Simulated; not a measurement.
# Ca3PN: a short molecular-dynamics run

Aim: set Ca3PN (a randomly packed cell, 5 atoms, not relaxed) in motion for 20 steps of 1 fs under a Langevin thermostat and barostat at 900 K and 0 GPa, and see how temperature, energy and positions respond.

Method: DFT RPBE, plane waves, PAW, scalar-relativistic, no spin polarisation.

## Step 1: The structure to begin with

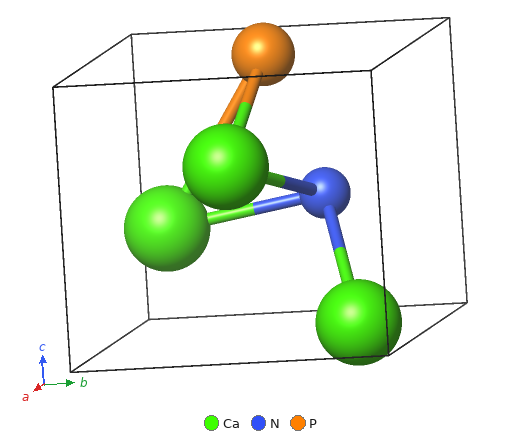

Start, viewed slightly off an axis; calcium green, nitrogen blue, phosphorus orange. Each atom of the cell is drawn once.

As a file:

```
CELL_PARAMETERS angstrom
4.87611 -0.04118 0.52709
-0.64099 4.98777 0.30702
0.59083 -0.00647 4.81862
ATOMIC_POSITIONS crystal
Ca 0.17727 0.10518 0.32855
Ca 0.71069 0.82371 0.05581
Ca 0.61977 0.41371 0.60828
N 0.14165 0.59719 0.41766
P 0.04515 0.40613 0.89675
```

## Step 2: Dynamics

input.yaml

```yaml
crystal:
  lattice:
    - [4.876108, -0.041178, 0.527093]
    - [-0.640995, 4.987773, 0.307024]
    - [0.590834, -0.006473, 4.818622]
  atoms:
    - { symbol: Ca, position: [0.177268, 0.105178, 0.328554] }
    - { symbol: Ca, position: [0.71069, 0.823711, 0.055806] }
    - { symbol: Ca, position: [0.619767, 0.413708, 0.60828] }
    - { symbol: "N", position: [0.14165, 0.59719, 0.417661] }
    - { symbol: P, position: [0.045154, 0.406132, 0.896745] }
kpoints:
  mp_grid: { grid: [3, 3, 3] }
magnetization:
  spin_polarized: false
scf:
  occupations: { method: fermi_dirac, width: 0.1 }
hamiltonian:
  pseudopotentials: { kind: paw }
  xc: rpbe
basis:
  ecutwfc: 420
md:
  timestep: 1.0
  n_steps: 20
  ensemble: npt_langevin
  temperature: 900.0
  initial_velocities: maxwell_boltzmann
  seed: 111201
  pressure: 0.0
```

The run is started by

```bash
$ dft run input.yaml --threads 2 --pin off --max-ram 2560MiB --backend cpu --events-out ev --progress --plain --runs-dir out
```

Standard output, shortened:

```text
Warning: md: disabling space-group detection — thermal motion breaks the input geometry's symmetry, so no spatial operation reduces the k-mesh or symmetrises the density; time reversal is kept, so that k and −k are solved as one point where they differ and the mesh holds both, and exact [...]
Warning: RAYON_NUM_THREADS=2 ignored (pool sized by the plan → 2); use --threads N
[...]
Pseudopotentials: kind: paw
Pseudopotential: Ca, paw, valence charge 10, recommended cutoff 420 eV (normal), Ca.paw
Pseudopotential: N, paw, valence charge 5, recommended cutoff 420 eV (normal), N.paw
Pseudopotential: P, paw, valence charge 5, recommended cutoff 420 eV (normal), P.paw
Functional definition: RPBE
[...]
Crystal: 5 atoms, lattice volume = 115.517 Å³
Basis set: ecut = 420 eV (smoothed over ±3.0 %; plane waves to 437.0 eV, density to 1747.9 eV), 2397 PW (Γ), exchange–correlation on 72×72×72 points (8 copies of the dense FFT grid, shifted against one another)
Bands: 25, of which v1, the nominal top of the filled ones, is band 20 counted from 1 (19 counted from 0)
Symmetry: 1 space group operations
k-points: 14 of 27 (time reversal used)
[...]
SCF iter   1: F=—  HF=-6608.063092 eV  |F-HF|=—  |Δ(HF+E_count)|=         —  Δρ=6.56e-3  dr2=9.85e-2  ethr=1.77e-3  ⟨swp⟩=9.0  Hψ=1953  notcnv=0
[...]
md step     0: t =     0.00 fs  T =   720.0 K  F+E_penalty+E_count = -6608.05318268 eV  E_kin = 0.465336 eV  conserved = -6607.95619267 eV  P_inst = 1.8036 GPa  V = 115.5172 Å³  selection 1  (8 SCF iters)
[...]
md step     1: t =     1.00 fs  T =   741.7 K  F+E_penalty+E_count = -6608.04754873 eV  E_kin = 0.479355 eV  conserved = -6607.95615987 eV  P_inst = 1.8633 GPa  V = 115.5391 Å³  selection 1  (7 SCF iters)
[...]
SCF iter   1: F=—  HF=-6608.042640 eV  |F-HF|=—  |Δ(HF+E_count)|=         —  Δρ=1.68e-3  dr2=1.86e-3  ethr=7.02e-6  ⟨swp⟩=2.1  Hψ=2211  notcnv=0
[...]
```

## Step 3: More of the same log

Output, continued, shortened:

```text
SCF iter   2: F=—  HF=-6608.042476 eV  |F-HF|=—  |Δ(HF+E_count)|=   1.64e-4  Δρ=8.69e-4  dr2=4.40e-4  ethr=4.66e-6  ⟨swp⟩=1.3  Hψ=354  notcnv=0
[...]
md step     2: t =     2.00 fs  T =   791.0 K  F+E_penalty+E_count = -6608.04244291 eV  E_kin = 0.511245 eV  conserved = -6607.95616960 eV  P_inst = 1.9266 GPa  V = 115.5985 Å³  selection 1  (7 SCF iters)
[...]
md step     6: t =     6.00 fs  T =   805.8 K  F+E_penalty+E_count = -6608.03253008 eV  E_kin = 0.520767 eV  conserved = -6607.95611916 eV  P_inst = 1.9839 GPa  V = 116.0184 Å³  selection 1  (4 SCF iters)
[...]
md step    10: t =    10.00 fs  T =   746.5 K  F+E_penalty+E_count = -6608.06042087 eV  E_kin = 0.482437 eV  conserved = -6607.95613499 eV  P_inst = 1.7761 GPa  V = 116.8146 Å³  selection 1  (7 SCF iters)
[...]
  atom   1  Ca    -0.04880567    -0.48251491     0.51280271
  atom   2  Ca    -0.27658196     0.08533053     0.30684978
  atom   3  Ca     0.55395315     0.39847372    -0.80483005
  atom   4  N     -0.03004776    -0.26512693    -0.74877048
  atom   5  P     -0.19851788     0.26383818     0.73394794
[...]
--- Stress (GPa, compression-positive) ---
       -1.236572       0.356074       2.156978
        0.356074      -1.680115       3.279878
        2.156978       3.279878       4.661479
  P = ⅓ Tr σ = 0.5816 GPa (5.816 kbar)
--- MD trajectory: 20 steps, t = 0.0 → 20.0 fs ---
  final state: T = 830.6 K   F+E_penalty+E_count = -6608.23772437 eV   E_kin = 0.536848 eV
  conserved energy: peak-to-peak 7.351e-5 eV (1.470e-5 eV/atom) over 20.0 fs
  cell: V = 118.9877 Å³ at the end; means of 21 rows, the approach among them: V = 116.9306 Å³, P_inst = 1.6647 GPa
  mean static stress (GPa): xx -0.4221  yy -1.7419  zz 5.7955  yz 3.8834  xz 3.1998  xy 0.8256
  the result is of one more SCF, on plane waves selected at the last cell: its energy does not rank with the rows'
```

Run time: 44 s. Hardware: 2 threads of Arm Neoverse V1, shared host; peak memory 0.37 GiB.

## Step 4: The trajectory

The trajectory, every 2 steps (energies from step 0); msd is the mean square displacement from the start, the centre of mass held:

```
time (fs)  T (K)  potential energy change (meV/atom)  conserved energy change (meV/atom)  volume (Å³/atom)  pressure (GPa)  msd N (Å²)  msd Ca (Å²)  msd P (Å²)
      0.0    720                                 0.0                                0.00             23.10             1.8       0.000        0.000       0.000
      2.0    791                                 2.1                                0.00             23.12             1.9       0.001        0.000       0.000
      4.0    781                                 3.7                                0.01             23.14             2.0       0.005        0.001       0.000
      6.0    806                                 4.1                                0.01             23.20             2.0       0.012        0.001       0.000
      8.0    805                                 2.5                                0.01             23.29             1.9       0.023        0.002       0.001
     10.0    746                                -1.4                                0.01             23.36             1.8       0.037        0.003       0.001
     12.0    737                                -6.8                                0.01             23.45             1.6       0.053        0.004       0.001
     14.0    765                               -12.9                                0.00             23.53             1.5       0.074        0.005       0.002
     16.0    685                               -19.8                                0.00             23.60             1.3       0.097        0.006       0.003
     18.0    909                               -27.8                                0.01             23.70             1.3       0.125        0.007       0.003
     20.0    831                               -36.9                                0.01             23.80             1.1       0.160        0.007       0.004
```

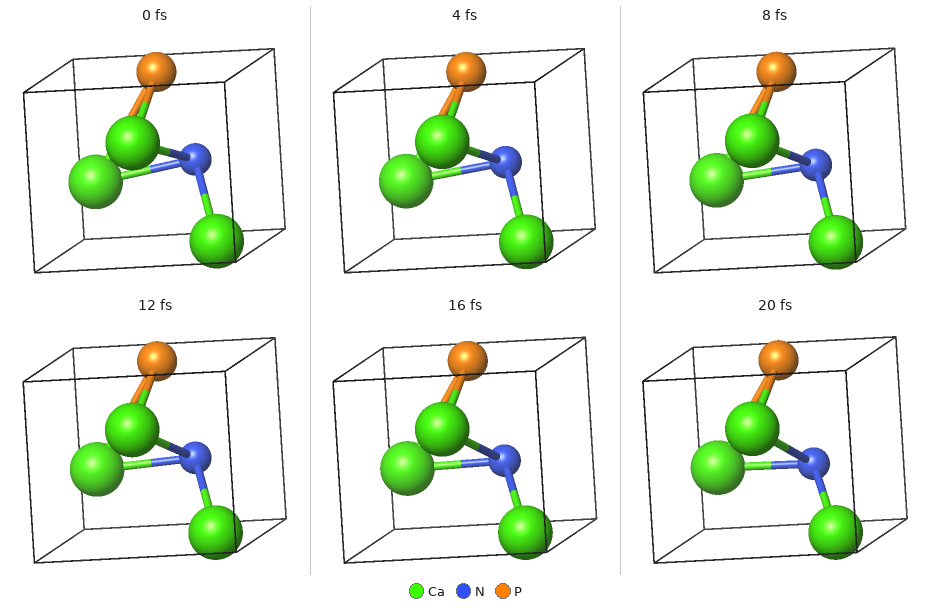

The system at six times, viewed slightly off an axis. Each atom of the cell is drawn once. Atoms are followed across the cell's faces. Sticks are the contacts of the first frame, kept unless stretched by 40 %.

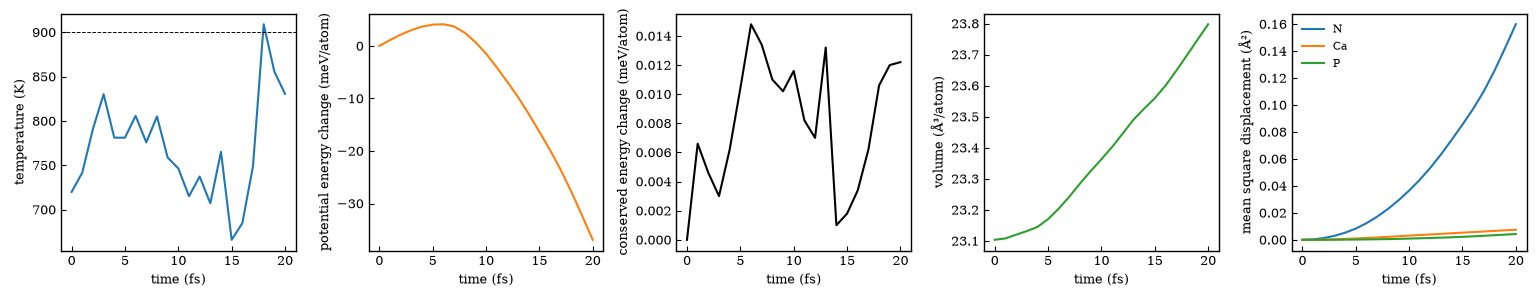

Time series of the run, each on its own scale. The dashed line is the set temperature.

## Step 5: Snapshots as a file

Positions (Å) and forces (eV/Å):

```xyz
5
Lattice="4.877 -0.041 0.527 -0.641 4.989 0.307 0.591 -0.006 4.820" Properties=species:S:1:pos:R:3:forces:R:3 pbc="T T T" time_fs=2.0 T=791 dE=0.0107
Ca    0.982    0.520    1.717   -0.186   -0.068    1.031
Ca    2.978    4.076    0.890   -0.105   -0.235   -0.225
Ca    3.114    2.030    3.399    0.489    0.563   -0.574
N     0.555    2.975    2.236    0.204   -0.889    0.122
P     0.495    2.017    4.469   -0.402    0.629   -0.353
5
Lattice="4.881 -0.041 0.528 -0.642 4.993 0.307 0.591 -0.006 4.823" Properties=species:S:1:pos:R:3:forces:R:3 pbc="T T T" time_fs=5.0 T=781 dE=0.0203
Ca    0.968    0.527    1.727   -0.109   -0.112    0.974
Ca    2.990    4.070    0.880   -0.148   -0.202   -0.098
Ca    3.109    2.023    3.420    0.527    0.562   -0.663
N     0.551    2.977    2.181    0.178   -0.813   -0.016
P     0.501    2.019    4.471   -0.449    0.565   -0.197
5
Lattice="4.889 -0.041 0.528 -0.643 5.001 0.308 0.592 -0.006 4.831" Properties=species:S:1:pos:R:3:forces:R:3 pbc="T T T" time_fs=8.0 T=805 dE=0.0126
Ca    0.955    0.533    1.739   -0.052   -0.158    0.906
Ca    3.000    4.065    0.874   -0.186   -0.150    0.012
Ca    3.109    2.021    3.440    0.557    0.538   -0.723
N     0.544    2.977    2.124    0.150   -0.729   -0.171
P     0.507    2.025    4.478   -0.469    0.499   -0.024
5
Lattice="4.894 -0.041 0.529 -0.643 5.006 0.308 0.593 -0.006 4.837" Properties=species:S:1:pos:R:3:forces:R:3 pbc="T T T" time_fs=10.0 T=746 dE=-0.0072
Ca    0.947    0.537    1.749   -0.023   -0.201    0.849
Ca    3.006    4.062    0.872   -0.220   -0.105    0.074
Ca    3.109    2.021    3.451    0.570    0.519   -0.744
N     0.539    2.969    2.086    0.124   -0.663   -0.271
P     0.509    2.033    4.485   -0.451    0.449    0.092
5
Lattice="4.900 -0.041 0.530 -0.644 5.012 0.309 0.594 -0.007 4.842" Properties=species:S:1:pos:R:3:forces:R:3 pbc="T T T" time_fs=12.0 T=737 dE=-0.0342
Ca    0.941    0.541    1.760   -0.017   -0.251    0.786
Ca    3.009    4.058    0.871   -0.246   -0.052    0.130
Ca    3.109    2.022    3.461    0.581    0.495   -0.757
N     0.537    2.959    2.049    0.098   -0.591   -0.369
P     0.509    2.042    4.493   -0.416    0.398    0.210
5
Lattice="4.908 -0.041 0.531 -0.645 5.020 0.309 0.595 -0.007 4.850" Properties=species:S:1:pos:R:3:forces:R:3 pbc="T T T" time_fs=15.0 T=666 dE=-0.0817
Ca    0.935    0.548    1.776   -0.018   -0.330    0.680
Ca    3.007    4.055    0.869   -0.274    0.014    0.211
Ca    3.113    2.024    3.475    0.576    0.464   -0.781
N     0.537    2.943    1.993    0.054   -0.477   -0.507
P     0.510    2.055    4.502   -0.338    0.329    0.398
5
Lattice="4.918 -0.042 0.532 -0.646 5.030 0.310 0.596 -0.007 4.860" Properties=species:S:1:pos:R:3:forces:R:3 pbc="T T T" time_fs=18.0 T=909 dE=-0.1389
Ca    0.934    0.556    1.794   -0.035   -0.416    0.574
Ca    3.002    4.055    0.869   -0.278    0.061    0.275
Ca    3.125    2.030    3.489    0.565    0.425   -0.800
N     0.538    2.927    1.938    0.009   -0.356   -0.643
P     0.515    2.070    4.513   -0.261    0.287    0.594
5
Lattice="4.924 -0.042 0.532 -0.647 5.037 0.310 0.597 -0.007 4.866" Properties=species:S:1:pos:R:3:forces:R:3 pbc="T T T" time_fs=20.0 T=831 dE=-0.1845
Ca    0.934    0.563    1.805   -0.049   -0.483    0.513
Ca    2.997    4.058    0.870   -0.277    0.085    0.307
Ca    3.135    2.035    3.499    0.554    0.398   -0.805
N     0.541    2.914    1.897   -0.030   -0.265   -0.749
P     0.517    2.081    4.524   -0.199    0.264    0.734
```

## Step 6: What came out

| quantity | value |
| --- | --- |
| length | 20 steps of 1 fs |
| temperature, first and last step | 720 and 831 K |
| temperature, second half | mean 761 K, from 666 to 909 K |
| potential energy, second half | -17 meV/atom from the start |
| largest change of the conserved energy | 0.01 meV/atom |
| volume, first and last step | 23.10 and 23.80 Å³/atom |
| mean square displacement, second half | N 0.090, Ca 0.005, P 0.002 Å² |

Against a set 900 K the second half averages 761 K with a spread of 72 K (in equilibrium 5 atoms would scatter by about 329 K, over a far longer run). The conserved energy strays from its start by at most 0.01 meV/atom, under 0.1 % of the mean kinetic energy, which is good for a step of 1 fs. Over the second half N atoms stand 0.3 Å (root mean square) from where they began, and the farthest move is 0.4 Å. The volume changes by +3.0 % from first to last step, and is still moving at the end, so it is no equilibrium value. Settings off the usual here: hamiltonian.xc. 20 fs on 5 atoms is far too short and small for converged averages.
